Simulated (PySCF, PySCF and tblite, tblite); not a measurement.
# C7H7F: a path driven as ring inversion, and NMR exchange

How fast is ring inversion in C7H7F (`FC1C=CC=CC=C1`), and when do the exchanging lines merge?

Computed with tblite 0.8.0 (tight binding) and PySCF 2.14.0 (DFT, with response routines of our own); each step states its level. Atoms count from 0 throughout.

### Step 1. The molecule as given

15 atoms, charge 0, multiplicity 1; geometry from: force field or distance geometry start.

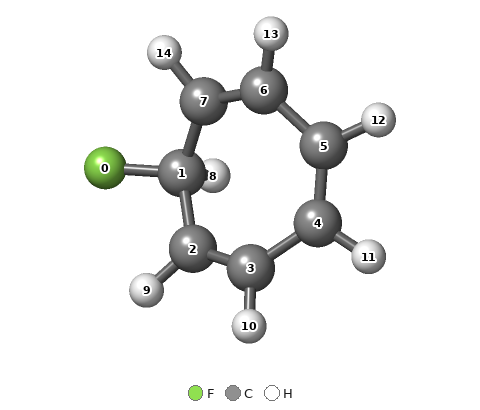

The starting geometry (fluorine green, carbon grey, hydrogen white), atoms numbered.

### Step 2. GFN2-xTB relaxation, start minimum

The job: settings as JSON, then the geometry in Å.

```
{"job": {"xc": "GFN2-xTB", "basis": "xTB", "kind": "relax"}, "charge": 0, "multiplicity": 1}
F     -2.653800    -0.772200     0.166000
C     -1.434800    -0.417400    -0.325500
C     -0.437400    -1.453600     0.162600
C      0.885400    -1.337300     0.253700
C      1.683700    -0.213500    -0.128400
C      1.306300     1.074400    -0.166200
C      0.026400     1.622500     0.194700
C     -1.148900     0.995400     0.110900
H     -1.512300    -0.474000    -1.405100
H     -0.907900    -2.393100     0.458300
H      1.445300    -2.204900     0.625400
H      2.707300    -0.455500    -0.409200
H      2.047300     1.817800    -0.449700
H      0.041000     2.658200     0.519700
H     -2.052100     1.561200     0.370900
```

Run with:

```
> OMP_NUM_THREADS=1 python ens_run.py task.json out
```

The driver reads the study from task.json and runs its stages one after another.

Log:

```text
step      E/eV     max force
  0    -631.73977    1.190
  1    -631.77641    0.292
  2    -631.78196    0.220
  3    -631.78806    0.287
  4    -631.79569    0.313
  5    -631.80303    0.196
  6    -631.80830    0.210
  7    -631.81410    0.234
  8    -631.82083    0.232
  9    -631.82693    0.219
 10    -631.83135    0.168
 11    -631.83516    0.204
 12    -631.83925    0.255
 13    -631.84302    0.195
 14    -631.84535    0.124
 15    -631.84701    0.105
 16    -631.84881    0.153
 17    -631.85145    0.157
 18    -631.85482    0.137
 19    -631.85888    0.174
 20    -631.86474    0.228
 21    -631.87437    0.444
 22    -631.88863    0.581
 23    -631.90365    0.460
 24    -631.91256    0.320
 25    -631.91860    0.164
 26    -631.92282    0.230
 27    -631.92743    0.141
 28    -631.93151    0.110
 29    -631.93324    0.099
 30    -631.93450    0.071
 31    -631.93519    0.057
 32    -631.93571    0.048
 33    -631.93610    0.048
 34    -631.93639    0.040
 35    -631.93662    0.039
 36    -631.93688    0.040
 37    -631.93722    0.043
 38    -631.93754    0.039
 39    -631.93776    0.029
 40    -631.93788    0.026
 41    -631.93796    0.019
 42    -631.93801    0.018
 43    -631.93805    0.012
 44    -631.93806    0.009
 45    -631.93807    0.008
 46    -631.93808    0.008
 47    -631.93809    0.007
 48    -631.93810    0.004
 49    -631.93810    0.002
```

Gain 0.198 eV; displacement 0.32 Å root mean square.

### Step 3. Relaxed scan, ring torsion 2 driven

The job: settings as JSON, then the geometry in Å.

```
{"job": {"xc": "GFN2-xTB", "basis": "xTB", "coordinate": [["t", [2, 3, 4, 5], 1.0]], "kind": "drive"}, "charge": 0, "multiplicity": 1}
F     -2.654404    -0.778655    -0.442167
C     -1.331856    -0.395340    -0.442075
C     -0.495072    -1.373456     0.318480
C      0.839866    -1.306925     0.300605
C      1.603813    -0.243530    -0.291196
C      1.228061     1.053131    -0.319923
C      0.006988     1.565813     0.237388
C     -1.156457     0.908357     0.268609
H     -1.019681    -0.328087    -1.495265
H     -1.027379    -2.135039     0.867649
H      1.410000    -2.090961     0.780881
H      2.605344    -0.497935    -0.613254
H      1.942302     1.790260    -0.663699
H      0.063751     2.551857     0.678810
H     -2.019689     1.288500     0.793244
```

Log:

```text
point  coordinate     E/eV
  0     21.000     -631.90552
  1      7.900     -631.81847
  2     -5.300     -631.68417
  3    -20.900     -631.84771
  4    -33.800     -631.87582
```

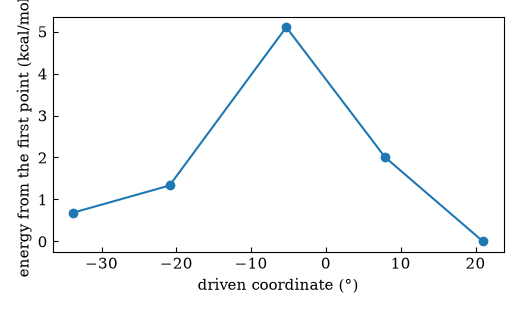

Energy along the scan.

### Step 4. Nudged elastic band, leg 1

The job, as its differences from that of step 3:

```diff
@@ -1,2 +1,2 @@
-{"job": {"xc": "GFN2-xTB", "basis": "xTB", "coordinate": [["t", [2, 3, 4, 5], 1.0]], "kind": "drive"}, "charge": 0, "multiplicity": 1}
+{"job": {"xc": "GFN2-xTB", "basis": "xTB", "kind": "neb"}, "charge": 0, "multiplicity": 1}
 F     -2.654404    -0.778655    -0.442167
```

Log:

```text
image   E - E0 / eV
  0       0.0000
  1       0.0581
  2       0.1803
  3       0.2711
  4       0.2496
  5       0.1323
  6       0.0601
```

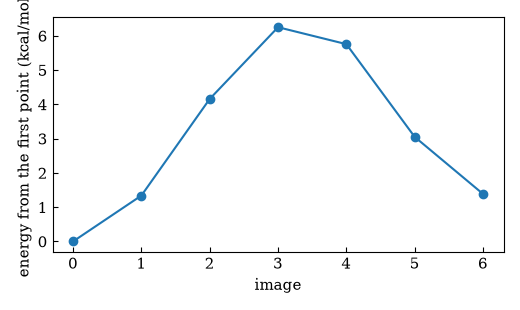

Energy along the band.

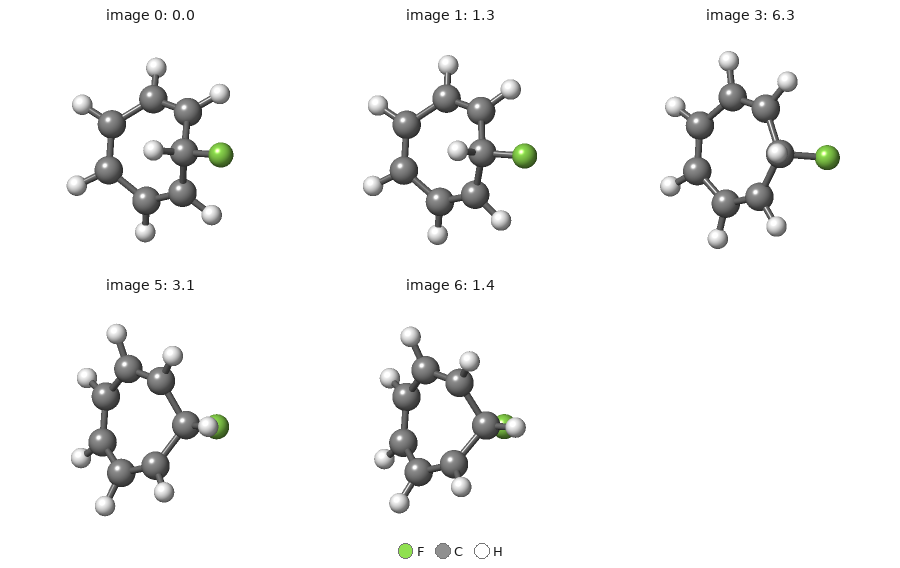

Images along the band, with energies in kcal/mol.

### Step 5. Saddle search, leg 1

The job: settings as JSON, then the geometry in Å.

```
{"job": {"xc": "GFN2-xTB", "basis": "xTB", "kind": "saddle"}, "charge": 0, "multiplicity": 1}
F     -2.414872    -0.694915     0.881188
C     -1.487067    -0.432617    -0.150136
C     -0.422981    -1.475684    -0.025788
C      0.902047    -1.367843     0.082251
C      1.737410    -0.195876     0.049905
C      1.365088     1.094661     0.005964
C      0.033573     1.641208     0.001496
C     -1.145301     1.019987    -0.057403
H     -2.077538    -0.609185    -1.068157
H     -0.855417    -2.468747     0.012920
H      1.451834    -2.295795     0.185493
H      2.799312    -0.405352     0.068601
H      2.152137     1.838009     0.000139
H      0.003339     2.723925     0.035430
H     -2.041563     1.628223    -0.021903
```

Log:

```text
step      E/eV     max force
  0    -631.66703   0.0445
  1    -631.66278   0.0822
  2    -631.66640   0.0243
  3    -631.66355   0.0383
  4    -631.66163   0.0469
  5    -631.66089   0.0522
  6    -631.66099   0.0010
lowest wavenumbers (cm-1): -72.5 196.8 258.5 368.2 369.1 413.6
```

Point group Cs; 1 imaginary mode, 72i cm⁻¹, carried by F0, C2, C7, C4. Steps downhill from it reached both ends.

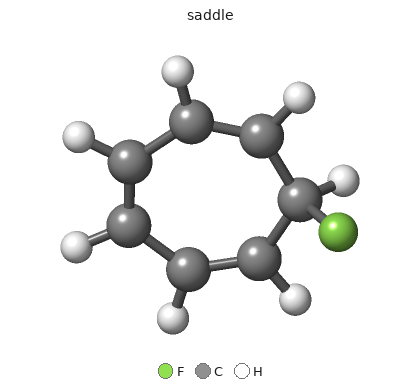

The saddle point.

### Step 6. Shieldings, start: CAM-B3LYP/pcSseg-1

The job: settings as JSON, then the geometry in Å.

```
{"job": {"kind": "nmr", "xc": "CAM-B3LYP", "basis": "pcSseg-1", "pop": false}, "charge": 0, "multiplicity": 1}
F     -2.654404    -0.778655    -0.442167
C     -1.331856    -0.395340    -0.442075
C     -0.495072    -1.373456     0.318480
C      0.839866    -1.306925     0.300605
C      1.603813    -0.243530    -0.291196
C      1.228061     1.053131    -0.319923
C      0.006988     1.565813     0.237388
C     -1.156457     0.908357     0.268609
H     -1.019681    -0.328087    -1.495265
H     -1.027379    -2.135039     0.867649
H      1.410000    -2.090961     0.780881
H      2.605344    -0.497935    -0.613254
H      1.942302     1.790260    -0.663699
H      0.063751     2.551857     0.678810
H     -2.019689     1.288500     0.793244
```

Log:

```text
coarse grid: 13032 points
cycle   1  E = -370.3986952704  dE =  1.534e+00  |g| = 5.450e-01  |ddm| = 3.612e+00
cycle   2  E = -370.3972461283  dE =  1.449e-03  |g| = 6.322e-01  |ddm| = 9.538e-01
cycle   3  E = -370.4570731984  dE = -5.983e-02  |g| = 6.392e-02  |ddm| = 5.242e-01
cycle   4  E = -370.4577540762  dE = -6.809e-04  |g| = 3.479e-02  |ddm| = 8.187e-02
cycle   5  E = -370.4580404889  dE = -2.864e-04  |g| = 8.019e-03  |ddm| = 3.876e-02
cycle   6  E = -370.4580568369  dE = -1.635e-05  |g| = 3.332e-03  |ddm| = 1.076e-02
cycle   7  E = -370.4580603507  dE = -3.514e-06  |g| = 5.613e-04  |ddm| = 3.838e-03
final grid: 127664 points
cycle   8  E = -370.5292942417  dE = -3.292e-05  |g| = 4.836e-03  |ddm| = 2.217e-02
cycle   9  E = -370.5292942187  dE =  2.296e-08  |g| = 5.397e-03  |ddm| = 9.489e-03
cycle  10  E = -370.5292993490  dE = -5.130e-06  |g| = 5.741e-04  |ddm| = 4.840e-03
cycle  11  E = -370.5292994075  dE = -5.853e-08  |g| = 1.701e-04  |ddm| = 6.186e-04
cycle  12  E = -370.5292994168  dE = -9.231e-09  |g| = 5.144e-05  |ddm| = 2.329e-04
cycle  13  E = -370.5292994179  dE = -1.166e-09  |g| = 3.152e-05  |ddm| = 8.378e-05
cycle  14  E = -370.5292994184  dE = -4.379e-10  |g| = 7.571e-06  |ddm| = 4.582e-05
converged SCF energy = -370.5292994184

GIAO shielding tensors (ppm)
atom      isotropic    diamagn.    paramagn.     s11        s22        s33       span
  0 F      399.247     471.835     -72.588    371.065    404.527    422.148     51.083
  1 C       89.886     245.917    -156.031     66.737     74.342    128.579     61.841
  2 C       51.017     255.646    -204.629    -25.915     36.449    142.516    168.430
  3 C       55.483     254.674    -199.190    -53.679     55.445    164.684    218.364
  4 C       44.009     254.044    -210.035    -75.357     43.772    163.610    238.967
  5 C       44.001     254.048    -210.048    -75.379     43.787    163.594    238.973
  6 C       55.484     254.674    -199.191    -53.655     55.427    164.680    218.335
  7 C       51.074     255.643    -204.569    -25.863     36.558    142.528    168.390
  8 H       27.475      30.122      -2.647     22.704     27.329     32.391      9.686
  9 H       26.041      31.180      -5.138     22.233     27.090     28.801      6.567
 10 H       25.460      30.009      -4.550     22.464     25.706     28.209      5.745
 11 H       24.790      29.874      -5.084     21.874     25.132     27.364      5.491
 12 H       24.787      29.872      -5.085     21.875     25.128     27.358      5.483
 13 H       25.460      30.009      -4.549     22.465     25.708     28.207      5.742
 14 H       26.044      31.177      -5.133     22.236     27.092     28.806      6.570
```

It took 43 s on 1 thread of Arm Neoverse N1, shared host; peak memory 0.83 GiB.

In short: HOMO -8.07 eV, LUMO -0.04 eV; dipole 1.85 D.

(Continued in part 2 of 2.)
